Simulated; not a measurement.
# Molecular dynamics, with input and output: CH6FOSn (part 1 of 3)

System: CH6FOSn, multiplicity 2.
Method: UKS PBE-D4/def2-mTZVP.

It belongs to a series of runs on one base structure; here: dynamics from the highest image of the converged band. Figures and captions count atoms from 1; the log counts them from 0 in places.

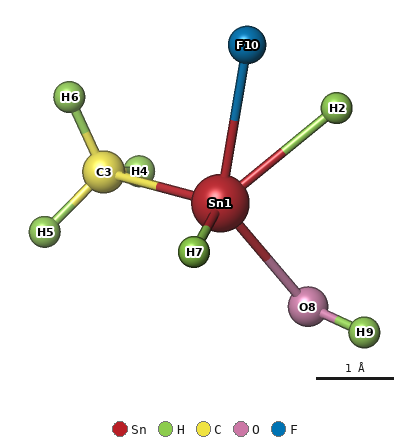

The starting structure (ball-and-stick view, seen at a tilt; atoms are numbered from 1 in the order of the input). Sticks mark near contacts.

**Input**
```yaml
crystal:
  periodic: [false, false, false]
  atoms:
    - { symbol: Sn, position_ang: [0.036538, 0.012045, 0.217585] }
    - { symbol: H, position_ang: [-0.2104, -0.659406, 2.043968] }
    - { symbol: C, position_ang: [2.022776, 0.021378, -0.574555] }
    - { symbol: H, position_ang: [2.402244, -1.007065, -0.564774] }
    - { symbol: H, position_ang: [2.014361, 0.394469, -1.60637] }
    - { symbol: H, position_ang: [2.659637, 0.658845, 0.04854] }
    - { symbol: H, position_ang: [-1.107332, 1.262525, -0.111683] }
    - { symbol: O, position_ang: [-0.682332, -1.729765, -0.541712] }
    - { symbol: H, position_ang: [-1.621033, -1.869899, -0.310859] }
    - { symbol: F, position_ang: [0.52294, 0.672274, 2.253562] }
magnetization:
  spin_polarized: true
  initial_magnetization: 1
basis:
  gaussian: { orbitals: def2-mTZVP }
hamiltonian:
  xc: pbe
  dispersion: d4
md:
  timestep: 0.5
  n_steps: 200
  ensemble: nve
  temperature: 300.0
  initial_velocities: maxwell_boltzmann
  seed: 5075
```

Run on 4 threads of Arm Neoverse V2, 24 GiB of memory available, shared host.

Run as:
```bash
dft run input.yaml --threads 4 --pin off --max-ram 5120MiB --backend cpu --events-out ev --progress --plain --runs-dir out
```

**Log**
```
Engine: dft, aarch64-unknown-linux-gnu
Functional definition: PBE
  parameter kappa = 0.804
  parameter beta = 0.06672455060314922
  exchange = pbe_x(kappa = kappa, mu = beta*pi^2/3)
  correlation = pbe_c(beta = beta)
1120 factors; their error is unknown
mean field evaluation 1: about -11706.6882 eV, gradient 6.8e1 eV
mean field evaluation 2: about -11583.8702 eV, gradient 1.5e2 eV
mean field evaluation 4: about -11723.0452 eV, gradient 1.8e1 eV
mean field evaluation 8: about -11724.2803 eV, gradient 2.6e-1 eV
mean field evaluation 16: about -11724.2429 eV, gradient 2.3e-3 eV
mean field -11724.24294365 eV, -430.8579812019 hartree, gradient 6.3e-6 eV, S^2 0.753693; 0 other end points of the search recorded, 0 dependent functions left out
the calculation of the forces begins
reference -11724.24299619 eV, -430.8579831326 hartree; 26, 25 occupied and 90, 91 virtual orbitals, 1120 factors
md step     0: t =     0.00 fs  T =   300.0 K  F+E_penalty+E_count = -11724.40676712 eV  E_kin = 0.310224 eV  conserved = -11724.09654312 eV  (34 SCF iters)
these checks for a lower state are left out or cut short: starts, cluster_reference, orbital_swaps, neighbouring_geometries, increment
1120 factors; their error is unknown
mean field -11724.23336262 eV, -430.8576291056 hartree, gradient 9.9e-6 eV, S^2 0.753738; 0 other end points of the search recorded, 0 dependent functions left out
the calculation of the forces begins
reference -11724.23341514 eV, -430.8576310356 hartree; 26, 25 occupied and 90, 91 virtual orbitals, 1120 factors
md step     1: t =     0.50 fs  T =   291.0 K  F+E_penalty+E_count = -11724.39725078 eV  E_kin = 0.300947 eV  conserved = -11724.09630362 eV  (35 SCF iters, 3 dispersion substeps)
[... from here on the SCF iterations and repeated set-up lines of each step are left out, up to the last step ...]
md step     2: t =     1.00 fs  T =   267.4 K  F+E_penalty+E_count = -11724.37235284 eV  E_kin = 0.276539 eV  conserved = -11724.09581383 eV  (35 SCF iters, 3 dispersion substeps)
md step     3: t =     1.50 fs  T =   236.2 K  F+E_penalty+E_count = -11724.33954730 eV  E_kin = 0.244299 eV  conserved = -11724.09524859 eV  (35 SCF iters, 3 dispersion substeps)
md step     4: t =     2.00 fs  T =   205.8 K  F+E_penalty+E_count = -11724.30760548 eV  E_kin = 0.212828 eV  conserved = -11724.09477752 eV  (35 SCF iters, 3 dispersion substeps)
md step     5: t =     2.50 fs  T =   183.2 K  F+E_penalty+E_count = -11724.28392227 eV  E_kin = 0.189408 eV  conserved = -11724.09451421 eV  (35 SCF iters, 3 dispersion substeps)
md step     6: t =     3.00 fs  T =   172.3 K  F+E_penalty+E_count = -11724.27269008 eV  E_kin = 0.178198 eV  conserved = -11724.09449227 eV  (36 SCF iters, 3 dispersion substeps)
md step     7: t =     3.50 fs  T =   173.7 K  F+E_penalty+E_count = -11724.27431212 eV  E_kin = 0.179635 eV  conserved = -11724.09467720 eV  (35 SCF iters, 3 dispersion substeps)
md step     8: t =     4.00 fs  T =   184.6 K  F+E_penalty+E_count = -11724.28589178 eV  E_kin = 0.190889 eV  conserved = -11724.09500256 eV  (35 SCF iters, 3 dispersion substeps)
md step     9: t =     4.50 fs  T =   200.1 K  F+E_penalty+E_count = -11724.30227738 eV  E_kin = 0.206880 eV  conserved = -11724.09539787 eV  (35 SCF iters, 3 dispersion substeps)
md step    10: t =     5.00 fs  T =   214.1 K  F+E_penalty+E_count = -11724.31723118 eV  E_kin = 0.221439 eV  conserved = -11724.09579225 eV  (35 SCF iters, 3 dispersion substeps)
md step    11: t =     5.50 fs  T =   221.0 K  F+E_penalty+E_count = -11724.32463689 eV  E_kin = 0.228536 eV  conserved = -11724.09610109 eV  (35 SCF iters, 3 dispersion substeps)
md step    12: t =     6.00 fs  T =   216.3 K  F+E_penalty+E_count = -11724.31988902 eV  E_kin = 0.223666 eV  conserved = -11724.09622309 eV  (35 SCF iters, 3 dispersion substeps)
md step    13: t =     6.50 fs  T =   198.6 K  F+E_penalty+E_count = -11724.30145743 eV  E_kin = 0.205387 eV  conserved = -11724.09607010 eV  (35 SCF iters, 3 dispersion substeps)
md step    14: t =     7.00 fs  T =   170.7 K  F+E_penalty+E_count = -11724.27214927 eV  E_kin = 0.176520 eV  conserved = -11724.09562948 eV  (35 SCF iters, 3 dispersion substeps)
md step    15: t =     7.50 fs  T =   139.4 K  F+E_penalty+E_count = -11724.23914231 eV  E_kin = 0.144119 eV  conserved = -11724.09502376 eV  (35 SCF iters, 3 dispersion substeps)
md step    16: t =     8.00 fs  T =   113.6 K  F+E_penalty+E_count = -11724.21198152 eV  E_kin = 0.117482 eV  conserved = -11724.09449914 eV  (35 SCF iters, 3 dispersion substeps)
md step    17: t =     8.50 fs  T =   101.1 K  F+E_penalty+E_count = -11724.19880587 eV  E_kin = 0.104499 eV  conserved = -11724.09430661 eV  (36 SCF iters, 3 dispersion substeps)
md step    18: t =     9.00 fs  T =   104.5 K  F+E_penalty+E_count = -11724.20260194 eV  E_kin = 0.108062 eV  conserved = -11724.09453947 eV  (35 SCF iters, 3 dispersion substeps)
md step    19: t =     9.50 fs  T =   120.6 K  F+E_penalty+E_count = -11724.21982771 eV  E_kin = 0.124761 eV  conserved = -11724.09506697 eV  (35 SCF iters, 3 dispersion substeps)
md step    20: t =    10.00 fs  T =   141.9 K  F+E_penalty+E_count = -11724.24234141 eV  E_kin = 0.146711 eV  conserved = -11724.09563067 eV  (35 SCF iters, 3 dispersion substeps)
md step    21: t =    10.50 fs  T =   159.8 K  F+E_penalty+E_count = -11724.26126036 eV  E_kin = 0.165249 eV  conserved = -11724.09601142 eV  (34 SCF iters, 3 dispersion substeps)
md step    22: t =    11.00 fs  T =   168.5 K  F+E_penalty+E_count = -11724.27032869 eV  E_kin = 0.174202 eV  conserved = -11724.09612687 eV  (36 SCF iters, 3 dispersion substeps)
md step    23: t =    11.50 fs  T =   165.7 K  F+E_penalty+E_count = -11724.26731648 eV  E_kin = 0.171304 eV  conserved = -11724.09601255 eV  (35 SCF iters, 3 dispersion substeps)
md step    24: t =    12.00 fs  T =   152.7 K  F+E_penalty+E_count = -11724.25363141 eV  E_kin = 0.157883 eV  conserved = -11724.09574870 eV  (36 SCF iters, 3 dispersion substeps)
md step    25: t =    12.50 fs  T =   133.2 K  F+E_penalty+E_count = -11724.23316120 eV  E_kin = 0.137752 eV  conserved = -11724.09540954 eV  (36 SCF iters, 3 dispersion substeps)
md step    26: t =    13.00 fs  T =   112.2 K  F+E_penalty+E_count = -11724.21111087 eV  E_kin = 0.116054 eV  conserved = -11724.09505659 eV  (36 SCF iters, 3 dispersion substeps)
md step    27: t =    13.50 fs  T =    95.0 K  F+E_penalty+E_count = -11724.19298790 eV  E_kin = 0.098238 eV  conserved = -11724.09474954 eV  (36 SCF iters, 3 dispersion substeps)
md step    28: t =    14.00 fs  T =    86.1 K  F+E_penalty+E_count = -11724.18360493 eV  E_kin = 0.089053 eV  conserved = -11724.09455156 eV  (36 SCF iters, 3 dispersion substeps)
md step    29: t =    14.50 fs  T =    88.5 K  F+E_penalty+E_count = -11724.18605682 eV  E_kin = 0.091539 eV  conserved = -11724.09451829 eV  (37 SCF iters, 3 dispersion substeps)
md step    30: t =    15.00 fs  T =   102.7 K  F+E_penalty+E_count = -11724.20083655 eV  E_kin = 0.106155 eV  conserved = -11724.09468109 eV  (36 SCF iters, 3 dispersion substeps)
md step    31: t =    15.50 fs  T =   126.0 K  F+E_penalty+E_count = -11724.22535454 eV  E_kin = 0.130323 eV  conserved = -11724.09503120 eV  (36 SCF iters, 3 dispersion substeps)
md step    32: t =    16.00 fs  T =   153.4 K  F+E_penalty+E_count = -11724.25412116 eV  E_kin = 0.158615 eV  conserved = -11724.09550614 eV  (36 SCF iters, 3 dispersion substeps)
md step    33: t =    16.50 fs  T =   177.7 K  F+E_penalty+E_count = -11724.27978593 eV  E_kin = 0.183800 eV  conserved = -11724.09598618 eV  (35 SCF iters)
md step    34: t =    17.00 fs  T =   192.2 K  F+E_penalty+E_count = -11724.29506354 eV  E_kin = 0.198754 eV  conserved = -11724.09630989 eV  (35 SCF iters)
md step    35: t =    17.50 fs  T =   192.4 K  F+E_penalty+E_count = -11724.29525395 eV  E_kin = 0.198932 eV  conserved = -11724.09632176 eV  (35 SCF iters)
md step    36: t =    18.00 fs  T =   178.5 K  F+E_penalty+E_count = -11724.28057452 eV  E_kin = 0.184621 eV  conserved = -11724.09595341 eV  (36 SCF iters)
md step    37: t =    18.50 fs  T =   156.4 K  F+E_penalty+E_count = -11724.25707748 eV  E_kin = 0.161778 eV  conserved = -11724.09529954 eV  (35 SCF iters)
md step    38: t =    19.00 fs  T =   135.8 K  F+E_penalty+E_count = -11724.23506760 eV  E_kin = 0.140446 eV  conserved = -11724.09462141 eV  (36 SCF iters)
md step    39: t =    19.50 fs  T =   126.5 K  F+E_penalty+E_count = -11724.22506356 eV  E_kin = 0.130830 eV  conserved = -11724.09423345 eV  (35 SCF iters)
md step    40: t =    20.00 fs  T =   134.2 K  F+E_penalty+E_count = -11724.23304771 eV  E_kin = 0.138725 eV  conserved = -11724.09432285 eV  (35 SCF iters)
md step    41: t =    20.50 fs  T =   157.4 K  F+E_penalty+E_count = -11724.25764306 eV  E_kin = 0.162804 eV  conserved = -11724.09483935 eV  (35 SCF iters)
md step    42: t =    21.00 fs  T =   188.9 K  F+E_penalty+E_count = -11724.29084439 eV  E_kin = 0.195308 eV  conserved = -11724.09553673 eV  (35 SCF iters)
md step    43: t =    21.50 fs  T =   218.2 K  F+E_penalty+E_count = -11724.32172218 eV  E_kin = 0.225600 eV  conserved = -11724.09612202 eV  (35 SCF iters)
md step    44: t =    22.00 fs  T =   236.5 K  F+E_penalty+E_count = -11724.34091662 eV  E_kin = 0.244520 eV  conserved = -11724.09639656 eV  (35 SCF iters)
md step    45: t =    22.50 fs  T =   239.3 K  F+E_penalty+E_count = -11724.34378590 eV  E_kin = 0.247473 eV  conserved = -11724.09631330 eV  (35 SCF iters)
md step    46: t =    23.00 fs  T =   227.6 K  F+E_penalty+E_count = -11724.33126645 eV  E_kin = 0.235315 eV  conserved = -11724.09595177 eV  (34 SCF iters)
md step    47: t =    23.50 fs  T =   206.3 K  F+E_penalty+E_count = -11724.30874697 eV  E_kin = 0.213292 eV  conserved = -11724.09545465 eV  (34 SCF iters)
md step    48: t =    24.00 fs  T =   182.7 K  F+E_penalty+E_count = -11724.28388430 eV  E_kin = 0.188915 eV  conserved = -11724.09496909 eV  (35 SCF iters)
md step    49: t =    24.50 fs  T =   164.1 K  F+E_penalty+E_count = -11724.26427484 eV  E_kin = 0.169664 eV  conserved = -11724.09461098 eV  (36 SCF iters)
md step    50: t =    25.00 fs  T =   155.8 K  F+E_penalty+E_count = -11724.25557246 eV  E_kin = 0.161121 eV  conserved = -11724.09445156 eV  (37 SCF iters)
md step    51: t =    25.50 fs  T =   160.3 K  F+E_penalty+E_count = -11724.26030835 eV  E_kin = 0.165792 eV  conserved = -11724.09451597 eV  (37 SCF iters)
md step    52: t =    26.00 fs  T =   176.7 K  F+E_penalty+E_count = -11724.27746653 eV  E_kin = 0.182681 eV  conserved = -11724.09478579 eV  (36 SCF iters)
md step    53: t =    26.50 fs  T =   200.7 K  F+E_penalty+E_count = -11724.30278959 eV  E_kin = 0.207589 eV  conserved = -11724.09520108 eV  (36 SCF iters)
md step    54: t =    27.00 fs  T =   226.4 K  F+E_penalty+E_count = -11724.32976745 eV  E_kin = 0.234102 eV  conserved = -11724.09566588 eV  (37 SCF iters)
md step    55: t =    27.50 fs  T =   246.7 K  F+E_penalty+E_count = -11724.35120548 eV  E_kin = 0.255146 eV  conserved = -11724.09605944 eV  (35 SCF iters)
md step    56: t =    28.00 fs  T =   256.2 K  F+E_penalty+E_count = -11724.36115009 eV  E_kin = 0.264889 eV  conserved = -11724.09626115 eV  (36 SCF iters)
md step    57: t =    28.50 fs  T =   252.0 K  F+E_penalty+E_count = -11724.35676228 eV  E_kin = 0.260575 eV  conserved = -11724.09618697 eV  (36 SCF iters)
md step    58: t =    29.00 fs  T =   235.7 K  F+E_penalty+E_count = -11724.33956473 eV  E_kin = 0.243735 eV  conserved = -11724.09582932 eV  (36 SCF iters)
md step    59: t =    29.50 fs  T =   212.9 K  F+E_penalty+E_count = -11724.31545163 eV  E_kin = 0.220165 eV  conserved = -11724.09528627 eV  (35 SCF iters)
md step    60: t =    30.00 fs  T =   191.8 K  F+E_penalty+E_count = -11724.29307176 eV  E_kin = 0.198321 eV  conserved = -11724.09475073 eV  (37 SCF iters)
md step    61: t =    30.50 fs  T =   180.2 K  F+E_penalty+E_count = -11724.28081473 eV  E_kin = 0.186375 eV  conserved = -11724.09443984 eV  (36 SCF iters)
md step    62: t =    31.00 fs  T =   182.8 K  F+E_penalty+E_count = -11724.28350561 eV  E_kin = 0.189021 eV  conserved = -11724.09448511 eV  (38 SCF iters)
md step    63: t =    31.50 fs  T =   198.8 K  F+E_penalty+E_count = -11724.30043187 eV  E_kin = 0.205575 eV  conserved = -11724.09485655 eV  (38 SCF iters)
md step    64: t =    32.00 fs  T =   222.8 K  F+E_penalty+E_count = -11724.32579963 eV  E_kin = 0.230417 eV  conserved = -11724.09538230 eV  (38 SCF iters)
md step    65: t =    32.50 fs  T =   247.1 K  F+E_penalty+E_count = -11724.35133044 eV  E_kin = 0.255483 eV  conserved = -11724.09584770 eV  (37 SCF iters, 3 dispersion substeps)
md step    66: t =    33.00 fs  T =   264.4 K  F+E_penalty+E_count = -11724.36954792 eV  E_kin = 0.273449 eV  conserved = -11724.09609859 eV  (37 SCF iters, 3 dispersion substeps)
md step    67: t =    33.50 fs  T =   270.9 K  F+E_penalty+E_count = -11724.37620180 eV  E_kin = 0.280112 eV  conserved = -11724.09608987 eV  (37 SCF iters, 3 dispersion substeps)
md step    68: t =    34.00 fs  T =   266.1 K  F+E_penalty+E_count = -11724.37105946 eV  E_kin = 0.275188 eV  conserved = -11724.09587170 eV  (37 SCF iters, 3 dispersion substeps)
md step    69: t =    34.50 fs  T =   253.1 K  F+E_penalty+E_count = -11724.35722373 eV  E_kin = 0.261682 eV  conserved = -11724.09554212 eV  (38 SCF iters, 3 dispersion substeps)
md step    70: t =    35.00 fs  T =   236.4 K  F+E_penalty+E_count = -11724.33966522 eV  E_kin = 0.244466 eV  conserved = -11724.09519938 eV  (38 SCF iters, 3 dispersion substeps)
md step    71: t =    35.50 fs  T =   221.2 K  F+E_penalty+E_count = -11724.32369266 eV  E_kin = 0.228779 eV  conserved = -11724.09491396 eV  (36 SCF iters, 3 dispersion substeps)
md step    72: t =    36.00 fs  T =   211.9 K  F+E_penalty+E_count = -11724.31381111 eV  E_kin = 0.219087 eV  conserved = -11724.09472362 eV  (37 SCF iters, 3 dispersion substeps)
md step    73: t =    36.50 fs  T =   211.2 K  F+E_penalty+E_count = -11724.31306603 eV  E_kin = 0.218420 eV  conserved = -11724.09464614 eV  (37 SCF iters, 3 dispersion substeps)
md step    74: t =    37.00 fs  T =   220.5 K  F+E_penalty+E_count = -11724.32270177 eV  E_kin = 0.228005 eV  conserved = -11724.09469712 eV  (37 SCF iters, 3 dispersion substeps)
md step    75: t =    37.50 fs  T =   238.9 K  F+E_penalty+E_count = -11724.34189029 eV  E_kin = 0.246995 eV  conserved = -11724.09489498 eV  (37 SCF iters, 3 dispersion substeps)
md step    76: t =    38.00 fs  T =   263.3 K  F+E_penalty+E_count = -11724.36747177 eV  E_kin = 0.272230 eV  conserved = -11724.09524197 eV  (36 SCF iters, 3 dispersion substeps)
md step    77: t =    38.50 fs  T =   288.5 K  F+E_penalty+E_count = -11724.39399994 eV  E_kin = 0.298313 eV  conserved = -11724.09568744 eV  (37 SCF iters, 3 dispersion substeps)
md step    78: t =    39.00 fs  T =   308.0 K  F+E_penalty+E_count = -11724.41461297 eV  E_kin = 0.318506 eV  conserved = -11724.09610692 eV  (34 SCF iters, 3 dispersion substeps)
md step    79: t =    39.50 fs  T =   315.9 K  F+E_penalty+E_count = -11724.42300209 eV  E_kin = 0.326673 eV  conserved = -11724.09632859 eV  (37 SCF iters, 3 dispersion substeps)
md step    80: t =    40.00 fs  T =   309.3 K  F+E_penalty+E_count = -11724.41602457 eV  E_kin = 0.319810 eV  conserved = -11724.09621479 eV  (36 SCF iters, 3 dispersion substeps)
md step    81: t =    40.50 fs  T =   290.1 K  F+E_penalty+E_count = -11724.39573350 eV  E_kin = 0.299979 eV  conserved = -11724.09575433 eV  (35 SCF iters, 3 dispersion substeps)
md step    82: t =    41.00 fs  T =   265.3 K  F+E_penalty+E_count = -11724.36944526 eV  E_kin = 0.274338 eV  conserved = -11724.09510681 eV  (35 SCF iters, 3 dispersion substeps)
md step    83: t =    41.50 fs  T =   244.4 K  F+E_penalty+E_count = -11724.34724764 eV  E_kin = 0.252701 eV  conserved = -11724.09454623 eV  (37 SCF iters, 3 dispersion substeps)
md step    84: t =    42.00 fs  T =   235.5 K  F+E_penalty+E_count = -11724.33782573 eV  E_kin = 0.243504 eV  conserved = -11724.09432214 eV  (36 SCF iters, 3 dispersion substeps)
md step    85: t =    42.50 fs  T =   241.9 K  F+E_penalty+E_count = -11724.34468084 eV  E_kin = 0.250157 eV  conserved = -11724.09452398 eV  (36 SCF iters, 3 dispersion substeps)
md step    86: t =    43.00 fs  T =   260.8 K  F+E_penalty+E_count = -11724.36474675 eV  E_kin = 0.269703 eV  conserved = -11724.09504347 eV  (36 SCF iters, 3 dispersion substeps)
md step    87: t =    43.50 fs  T =   284.6 K  F+E_penalty+E_count = -11724.38998179 eV  E_kin = 0.294331 eV  conserved = -11724.09565099 eV  (36 SCF iters, 3 dispersion substeps)
md step    88: t =    44.00 fs  T =   304.4 K  F+E_penalty+E_count = -11724.41084356 eV  E_kin = 0.314725 eV  conserved = -11724.09611827 eV  (36 SCF iters, 3 dispersion substeps)
md step    89: t =    44.50 fs  T =   312.9 K  F+E_penalty+E_count = -11724.41983545 eV  E_kin = 0.323530 eV  conserved = -11724.09630529 eV  (35 SCF iters, 3 dispersion substeps)
```

The PBE-D4/def2-mTZVP dynamics run behind this (10 atoms in its input) took 5.9 min of wall time on 4 threads of Arm Neoverse V2. The machine was shared with other jobs. The program was a development build.
